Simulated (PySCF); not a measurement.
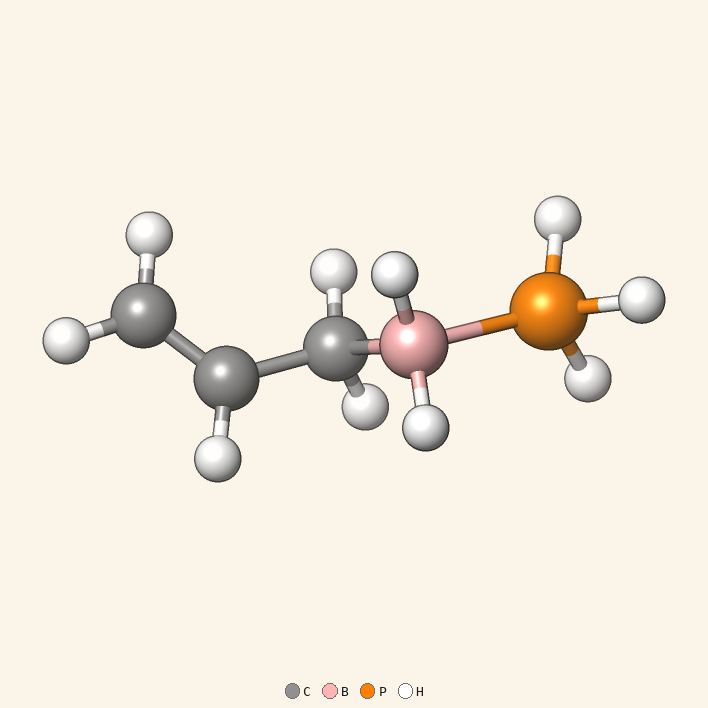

Computed geometry: GFN2-xTB optimisation. No frequency run is at hand to confirm it as a minimum.

What does the picture show?

The molecule is C3H10BP. SMILES: `C=CC[BH2-][PH3+]`. It has no ring. Among its groups: alkene, B–H bond. This geometry has C1 symmetry. Coordination, clear cases only: 2 C trigonal planar; 1 C tetrahedral; 1 B tetrahedral.

The parts below concern this one geometry. Atoms keep their numbers from picture to picture.

### Geometry

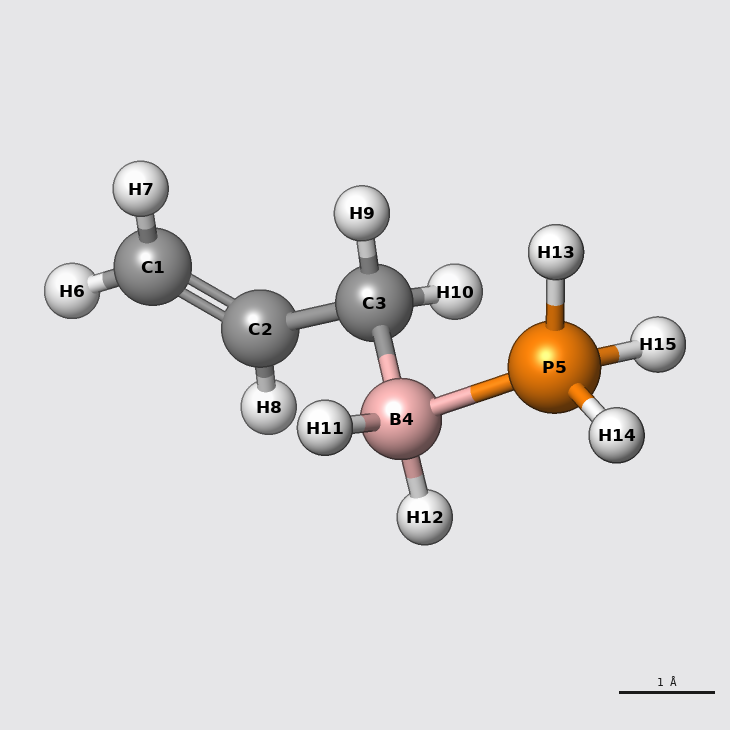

Numbered structure. No frequency run is at hand to confirm it as a minimum.

What are the angles C1–C2–C3, C1–C2–H8, C2–C1–H6, C2–C3–H10, C3–B4–P5, C3–B4–H11, C3–B4–H12, B4–C3–H9, B4–P5–H13, B4–P5–H14, B4–P5–H15, P5–B4–H11?

| angle | degrees |
| --- | --- |
| C1–C2–C3 | 125.3 |
| C1–C2–H8 | 119.7 |
| C2–C1–H6 | 122.2 |
| C2–C3–H10 | 108.4 |
| C3–B4–P5 | 102.4 |
| C3–B4–H11 | 114.2 |
| C3–B4–H12 | 114.5 |
| B4–C3–H9 | 111.3 |
| B4–P5–H13 | 118.3 |
| B4–P5–H14 | 124.5 |
| B4–P5–H15 | 117.7 |
| P5–B4–H11 | 105.9 |

### Dipole moment

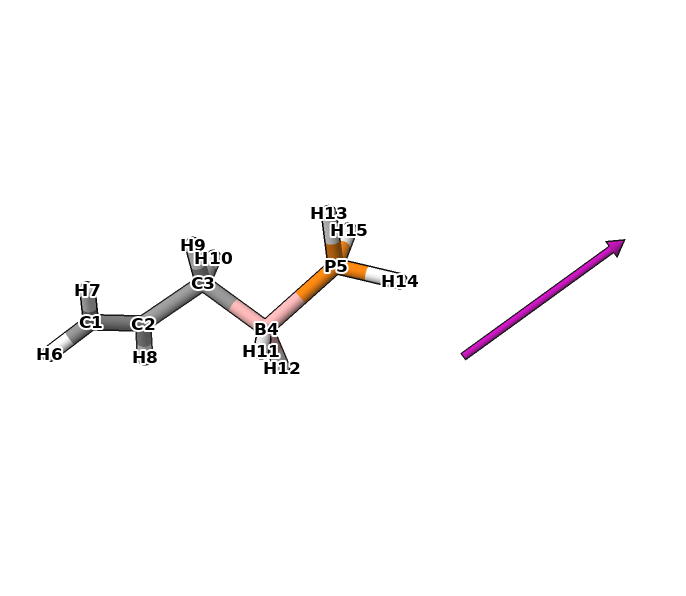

The arrow beside the molecule shows the direction of the dipole moment, from the negative to the positive end (its length means nothing). No frequency run is at hand to confirm it as a minimum. Properties computed with ωB97X-D/def2-SVPD, gas phase (PySCF 2.14.0).

**How large is the dipole moment?**

4.54 D; it points from the side of H6 to the side of H14 (the outermost atoms at the two ends).

### Excitation

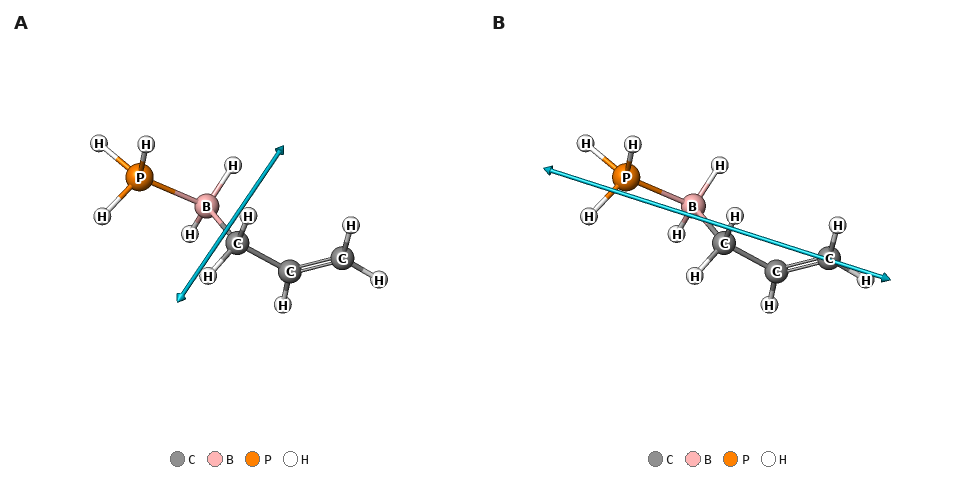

The double arrows show the directions of two transition dipoles from the ground state (lengths mean nothing). No frequency run is at hand to confirm it as a minimum. Level of theory: TDDFT ωB97X-D/def2-SVPD, vertical, gas phase, core orbitals frozen in the response (PySCF 2.14.0).

**One belongs to singlet state 1 and one to singlet state 5. Which is which?**

A: state 5, 7.35 eV (169 nm), oscillator strength 0.040, of mixed character, with the largest part HOMO → LUMO+4 (weight 0.39).
B: state 1, 6.84 eV (181 nm), oscillator strength 0.21, of mixed character, with the largest part HOMO → LUMO (weight 0.32).

### Polarisability

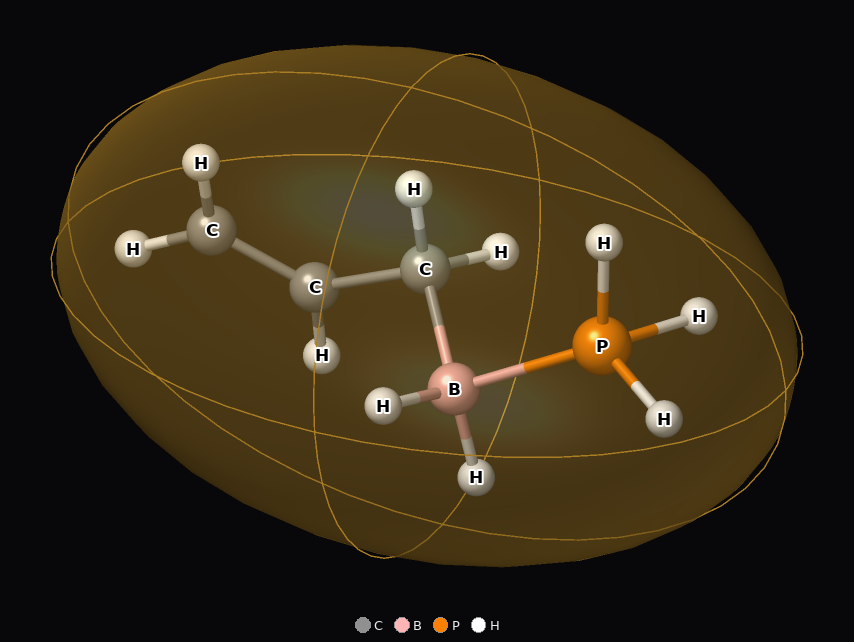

The ellipsoid shows the static dipole polarisability: its half-axes are proportional to the principal values. No frequency run is at hand to confirm it as a minimum. Method: ωB97X-D/def2-SVPD (PySCF 2.14.0).

**How large and how anisotropic is the polarisability?**

Principal values 67.0, 71.5, 110.2 bohr³; mean 82.9 bohr³ (12.28 Å³); anisotropy 41.2 bohr³, so the longest axis is 1.65 times the shortest.

The geometry is semi-empirical. Around B, P such bond lengths and angles can be off by a tenth of an ångström or more and by several degrees, and values that hang on the shape move with them.

Time and hardware: the TDDFT wB97X-D/def2-SVPD run behind this (15 atoms in its input) took 13 s on one thread (processor not recorded).
